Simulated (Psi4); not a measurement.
# FH2Sn (SMILES [F][SnH2]), step by step

We compute a structure relaxation (U-r2SCAN-D4/def2-SVP), then vibrational wavenumbers of FH2Sn. 

The results are computed with Psi4 1.11.

## Step 1: The system as given

FH2Sn: 4 atoms, total charge 0, spin state doublet. SMILES: `[F][SnH2]`. The start is not the relaxed shape. The run starts from this shape.

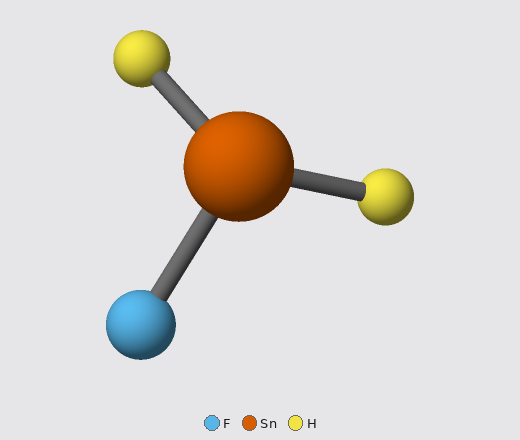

Viewed from a chosen angle; fluorine blue, tin orange, hydrogen yellow.

## Step 2: A structure relaxation at U-r2SCAN-D4/def2-SVP (density fitting, core potential) (run 1)

Input file fh2sn.xyz:

```xyz
4
FH2Sn
F     -1.608407    -0.184952     0.656055
Sn     0.043306    -0.189187    -0.440395
H      1.095642    -1.026134     0.583549
H      0.354669     1.504126    -0.738035
```

Input file run.py:

```python
import numpy as np
from ase.calculators.psi4 import Psi4
from ase.io import read
from ase.optimize import LBFGS

atoms = read('fh2sn.xyz')
calc = Psi4(atoms=atoms, method='r2scan-d4', basis='def2-SVP', memory='1600MB', num_threads=1, charge=0, multiplicity=2, label='psi4-calc', reference='uks')
atoms.calc = calc

opt = LBFGS(atoms)
done = opt.run(fmax=0.02, steps=60)
print('converged:', done)
for s, p in zip(atoms.symbols, atoms.positions):
    print(f'{s:2s} {p[0]:12.6f} {p[1]:12.6f} {p[2]:12.6f}')
```

Command:

```
$ python run.py
```

psi4-calc.dat:

```text
gradient() will perform analytic gradient computation.

   => Loading Basis Set <=

    Name: DEF2-SVP
    Role: ORBITAL
    Keyword: BASIS

    !!!  WARNING: ECP capability is in beta. Please check occupations closely.  !!!

   => R2SCAN-D4(BJ,EEQ)ATM: Empirical Dispersion <=

        a1 =       0.515592
        a2 =       5.773429
       alp =      16.000000
        s6 =       1.000000
        s8 =       0.601875
        s9 =       1.000000
        ga =       3.000000
        gc =       2.000000
        wf =       6.000000

         ---------------------------------------------------------
                                   SCF
                              UKS Reference
                        1 Threads,   1525 MiB Core
         ---------------------------------------------------------

  ==> Geometry <==

    Molecular point group: c1
    Full point group: C1

    Geometry (in Angstrom), charge = 0, multiplicity = 2:

       Center              X                  Y                   Z               Mass
    ------------   -----------------  -----------------  -----------------  -----------------
         F           -1.413760066761     0.037855372815     0.938204844748    18.998403162730
         SN           0.207594867845    -0.013299445027    -0.152706890114   119.902201630000
         H            1.367845448028    -0.798037934359     0.878596501180     1.007825032230
         H            0.584975685652     1.666681872115    -0.396867606303     1.007825032230

  Running in c1 symmetry.

  Rotational constants: A =      2.94742  B =      0.25885  C =      0.24869 [cm^-1]
  Rotational constants: A =  88361.43349  B =   7760.02453  C =   7455.49647 [MHz]
  Nuclear repulsion =   70.448610493594686

  Charge       = 0
  Multiplicity = 2
  Electrons    = 33
  Nalpha       = 17
  Nbeta        = 16

  ==> Algorithm <==

[... 70 lines left out ...]
    Weights Tolerance      =       1.00E-15
[... 57 lines left out ...]
   @DF-UKS iter   1:  -315.16184162038172   -1.40952e+00   1.03173e-02 ADIIS/DIIS
[... 2 lines left out ...]
   @DF-UKS iter   4:  -315.26823247533684   -9.60563e-03   8.59500e-04 ADIIS/DIIS
[... 2 lines left out ...]
   @DF-UKS iter   7:  -315.26899254458522   -3.06155e-06   1.18681e-05 DIIS
[... 2 lines left out ...]
   @DF-UKS iter  10:  -315.26899279373180   -7.83075e-10   2.24127e-07 DIIS
[... 2 lines left out ...]
   @DF-UKS iter  13:  -315.26899279392364   -2.84217e-12   6.00045e-09 DIIS
[... 10 lines left out ...]
   @S^2 Expected:                7.500000000E-01
[... 2 lines left out ...]
   @S   Observed:                5.000000000E-01
[... 50 lines left out ...]
    Nuclear Repulsion Energy =             70.4486104935946855
[... 2 lines left out ...]
    DFT Exchange-Correlation Energy =     -29.3011446836031375
[... 2 lines left out ...]
    Total Energy =                       -315.2689927939236441
[... 25 lines left out ...]
 Dipole Z            :        -11.1760707           10.5182551           -0.6578155
[... 36 lines left out ...]
  Core potential: DEF2-SVP
    Number of shells: 4
    Number of ECP primitives: 18
    Number of ECP core electrons: 28
    Max angular momentum: 3

  ==> DFJKGrad: Density-Fitted SCF Gradients <==

    Gradient:                    1
    J tasked:                  Yes
    K tasked:                   No
    wK tasked:                  No
    Integrals threads:           1
    Memory [MiB]:             1144
    Schwarz Cutoff:          1E-12
    Fitting Condition:       1E-10

   => Auxiliary Basis Set <=

  Basis Set: (DEF2-SVP AUX)
    Blend: DEF2-UNIVERSAL-JKFIT
    Number of shells: 83
    Number of basis functions: 331
    Number of Cartesian functions: 442
    Spherical Harmonics?: true
    Max angular momentum: 5

  ==> DFT Potential <==

   => LibXC <=

    Version 7.1.2

   => Composite Functional: R2SCAN-D4BJEEQATM <=

    r2SCAN Meta-GGA XC Functional  (0.1021/acs.jpclett.0c02405)

    Deriv               =              1
    GGA                 =           TRUE
    Meta                =           TRUE

    Exchange Hybrid     =          FALSE
    MP2 Hybrid          =          FALSE

   => Exchange Functionals <=

    1.0000   XC_MGGA_X_R2SCAN

   => Correlation Functionals <=

    1.0000   XC_MGGA_C_R2SCAN

   => LibXC Density Thresholds  <==

    XC_MGGA_C_R2SCAN:  1.00E-15
    XC_MGGA_X_R2SCAN:  1.00E-11

   => Molecular Quadrature <=

    Radial Scheme          =       TREUTLER
    Pruning Scheme         =           NONE
    Nuclear Scheme         =       TREUTLER

    Blocking Scheme        =         OCTREE
    BS radius alpha        =              1
    Pruning alpha          =              1
    Radial Points          =             75
    Spherical Points       =            302
    Total Points           =          87006
    Total Blocks           =            702
    Max Points             =            255
    Max Functions          =             50
    Weights Tolerance      =       1.00E-15

  -Total Gradient:
     Atom            X                  Y                   Z
    ------   -----------------  -----------------  -----------------
       1       -0.000004622115     0.000078157117     0.000097064919
       2        0.000111304096     0.000064061872    -0.000019078066
       3        0.000163277935    -0.000012283316     0.000011076115
       4        0.000086603109     0.000022354714    -0.000012646207

	total time  =          1 seconds =       0.02 minutes
```

On the terminal:

```text
Step     Time          Energy          fmax
LBFGS:    0 17:59:16    -8578.867451        1.047754
LBFGS:    1 17:59:23    -8578.887437        0.529271
LBFGS:    2 17:59:30    -8578.895476        0.202153
LBFGS:    3 17:59:36    -8578.897030        0.172016
LBFGS:    4 17:59:43    -8578.900126        0.180532
LBFGS:    5 17:59:49    -8578.901420        0.176597
LBFGS:    6 17:59:56    -8578.903568        0.157237
LBFGS:    7 18:00:02    -8578.904882        0.139299
LBFGS:    8 18:00:09    -8578.905690        0.095851
LBFGS:    9 18:00:16    -8578.905994        0.047363
LBFGS:   10 18:00:23    -8578.906111        0.045125
LBFGS:   11 18:00:29    -8578.906155        0.032634
LBFGS:   12 18:00:36    -8578.906194        0.042598
LBFGS:   13 18:00:42    -8578.906229        0.042831
LBFGS:   14 18:00:49    -8578.906251        0.022981
LBFGS:   15 18:00:56    -8578.906264        0.008439
converged: True
F     -1.633005    -0.161392     0.635974
Sn    -0.011650    -0.212547    -0.454938
H      1.148601    -0.997285     0.576366
H      0.365731     1.467435    -0.699098
```

It took 1.8 min on 1 thread of Intel Xeon Platinum 8488C (Sapphire Rapids), shared host; peak memory 0.7 GiB.

Step by step:

```csv
step,energy from the first frame kept (eV),largest force (eV/Å)
0,0.0000,1.0478
1,-0.0200,0.5293
2,-0.0280,0.2022
3,-0.0296,0.1720
4,-0.0327,0.1805
5,-0.0340,0.1766
6,-0.0361,0.1572
7,-0.0374,0.1393
8,-0.0382,0.0959
9,-0.0385,0.0474
10,-0.0387,0.0451
11,-0.0387,0.0326
12,-0.0387,0.0426
13,-0.0388,0.0428
14,-0.0388,0.0230
15,-0.0388,0.0084
```

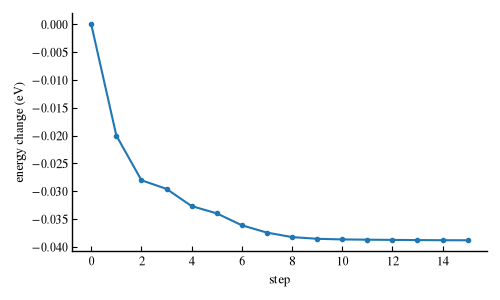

Energy along the run.

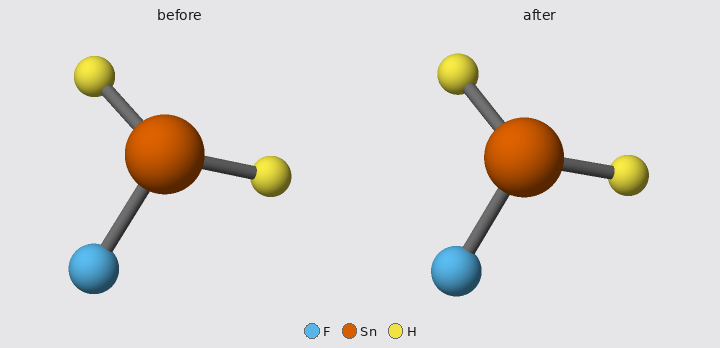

Before and after, at one scale.

After the run. Bond lengths: F1–Sn2 1.955 Å, Sn2–H3 1.739 Å, Sn2–H4 1.739 Å. Angles: F1–Sn2–H3 103.5°, F1–Sn2–H4 103.5°, H3–Sn2–H4 112.0°.

## Step 3: The harmonic vibrations at U-r2SCAN-D4/def2-SVP (density fitting, core potential) (run 2)

Input file fh2sn_ase.py:

```python
import numpy as np
from ase.calculators.psi4 import Psi4
from ase import Atoms
from ase.vibrations import Vibrations

a = Atoms(['F', 'Sn', 'H', 'H'], positions=[
    [-1.583386, -0.144636, 0.650828],
    [0.037969, -0.195791, -0.440083],
    [1.198220, -0.980529, 0.591220],
    [0.415350, 1.484191, -0.684244],
])
calc = Psi4(atoms=a, method='r2scan-d4', basis='def2-SVP', memory='1600MB', num_threads=1, charge=0, multiplicity=2, label='fh2sn', reference='uks')
a.calc = calc

vib = Vibrations(a, delta=0.005)
vib.run()
vib.summary()
```

Command:

```
$ python fh2sn_ase.py
```

fh2sn.dat:

```text
gradient() will perform analytic gradient computation.

   => Loading Basis Set <=

    Name: DEF2-SVP
    Role: ORBITAL
    Keyword: BASIS

    !!!  WARNING: ECP capability is in beta. Please check occupations closely.  !!!

   => R2SCAN-D4(BJ,EEQ)ATM: Empirical Dispersion <=

        a1 =       0.515592
        a2 =       5.773429
       alp =      16.000000
        s6 =       1.000000
        s8 =       0.601875
        s9 =       1.000000
        ga =       3.000000
        gc =       2.000000
        wf =       6.000000

         ---------------------------------------------------------
                                   SCF
                              UKS Reference
                        1 Threads,   1525 MiB Core
         ---------------------------------------------------------

  ==> Geometry <==

    Molecular point group: c1
    Full point group: C1

    Geometry (in Angstrom), charge = 0, multiplicity = 2:

       Center              X                  Y                   Z               Mass
    ------------   -----------------  -----------------  -----------------  -----------------
         F           -1.413760127644     0.037855522031     0.938168454073    18.998403162730
         SN           0.207594872356    -0.013299477969    -0.152742545927   119.902201630000
         H            1.367845872356    -0.798037477969     0.878560454073     1.007825032230
         H            0.584975872356     1.666682522031    -0.391903545927     1.007825032230

  Running in c1 symmetry.

  Rotational constants: A =      2.94755  B =      0.25884  C =      0.24873 [cm^-1]
  Rotational constants: A =  88365.33994  B =   7759.73504  C =   7456.61478 [MHz]
  Nuclear repulsion =   70.452732273428609

  Charge       = 0
  Multiplicity = 2
  Electrons    = 33
  Nalpha       = 17
  Nbeta        = 16

  ==> Algorithm <==

[... 70 lines left out ...]
    Weights Tolerance      =       1.00E-15
[... 57 lines left out ...]
   @DF-UKS iter   1:  -315.17464303885947   -1.36725e+00   9.53354e-03 ADIIS/DIIS
[... 2 lines left out ...]
   @DF-UKS iter   4:  -315.26846362655465   -1.01660e-02   7.18437e-04 ADIIS/DIIS
[... 2 lines left out ...]
   @DF-UKS iter   7:  -315.26899203709411   -2.87331e-06   1.17228e-05 DIIS
[... 2 lines left out ...]
   @DF-UKS iter  10:  -315.26899228935241   -2.97649e-09   2.40264e-07 DIIS
[... 2 lines left out ...]
   @DF-UKS iter  13:  -315.26899228957637   -3.18323e-12   6.11899e-09 DIIS
[... 10 lines left out ...]
   @S^2 Expected:                7.500000000E-01
[... 2 lines left out ...]
   @S   Observed:                5.000000000E-01
[... 50 lines left out ...]
    Nuclear Repulsion Energy =             70.4527322734286088
[... 2 lines left out ...]
    DFT Exchange-Correlation Energy =     -29.3013018470032733
[... 2 lines left out ...]
    Total Energy =                       -315.2689922895763743
[... 25 lines left out ...]
 Dipole Z            :        -11.1848148           10.5254665           -0.6593483
[... 36 lines left out ...]
  Core potential: DEF2-SVP
    Number of shells: 4
    Number of ECP primitives: 18
    Number of ECP core electrons: 28
    Max angular momentum: 3

  ==> DFJKGrad: Density-Fitted SCF Gradients <==

    Gradient:                    1
    J tasked:                  Yes
    K tasked:                   No
    wK tasked:                  No
    Integrals threads:           1
    Memory [MiB]:             1144
    Schwarz Cutoff:          1E-12
    Fitting Condition:       1E-10

   => Auxiliary Basis Set <=

  Basis Set: (DEF2-SVP AUX)
    Blend: DEF2-UNIVERSAL-JKFIT
    Number of shells: 83
    Number of basis functions: 331
    Number of Cartesian functions: 442
    Spherical Harmonics?: true
    Max angular momentum: 5

  ==> DFT Potential <==

   => LibXC <=

    Version 7.1.2

   => Composite Functional: R2SCAN-D4BJEEQATM <=

    r2SCAN Meta-GGA XC Functional  (0.1021/acs.jpclett.0c02405)

    Deriv               =              1
    GGA                 =           TRUE
    Meta                =           TRUE

    Exchange Hybrid     =          FALSE
    MP2 Hybrid          =          FALSE

   => Exchange Functionals <=

    1.0000   XC_MGGA_X_R2SCAN

   => Correlation Functionals <=

    1.0000   XC_MGGA_C_R2SCAN

   => LibXC Density Thresholds  <==

    XC_MGGA_C_R2SCAN:  1.00E-15
    XC_MGGA_X_R2SCAN:  1.00E-11

   => Molecular Quadrature <=

    Radial Scheme          =       TREUTLER
    Pruning Scheme         =           NONE
    Nuclear Scheme         =       TREUTLER

    Blocking Scheme        =         OCTREE
    BS radius alpha        =              1
    Pruning alpha          =              1
    Radial Points          =             75
    Spherical Points       =            302
    Total Points           =          87011
    Total Blocks           =            701
    Max Points             =            255
    Max Functions          =             50
    Weights Tolerance      =       1.00E-15

  -Total Gradient:
     Atom            X                  Y                   Z
    ------   -----------------  -----------------  -----------------
       1        0.000020221058     0.000132039521     0.000110597170
       2        0.000119048537     0.000097671329    -0.000160972216
       3        0.000170573677     0.000053005848     0.000032781139
       4        0.000046938066    -0.000130841005     0.000094275749

	total time  =          1 seconds =       0.02 minutes
```

Standard output:

```text
---------------------
  #    meV     cm^-1
---------------------
  0    0.5i      4.1i
  1    0.4i      3.2i
  2    0.1i      0.6i
  3    1.0       7.9
  4    1.2       9.4
  5    2.7      21.9
  6   62.8     506.6
  7   71.9     580.2
  8   75.8     611.6
  9   84.7     683.3
 10  218.1    1759.3
 11  226.3    1825.4
---------------------
Zero-point energy: 0.372 eV
```

It took 2.8 min on 1 thread of Intel Xeon Platinum 8488C (Sapphire Rapids), shared host; peak memory 0.83 GiB.

## Step 4: Outcome

| quantity | value |
| --- | --- |
| run 1, U-r2SCAN-D4/def2-SVP: total energy at the end | -315.26899 Eh |
| run 1, U-r2SCAN-D4/def2-SVP: dipole moment | 2.63 D |
| run 1, U-r2SCAN-D4/def2-SVP: HOMO energy (highest over α and β) | -5.92 eV |
| run 1, U-r2SCAN-D4/def2-SVP: LUMO energy (lowest over α and β) | -4.12 eV |
| run 1, U-r2SCAN-D4/def2-SVP: dispersion energy | -0.94 kJ/mol |
| run 1, U-r2SCAN-D4/def2-SVP: ⟨S²⟩ | 0.753 |

**Reading.** The optimisation (run 1, U-r2SCAN-D4/def2-SVP) took 15 steps and changed the energy by -0.039 eV.
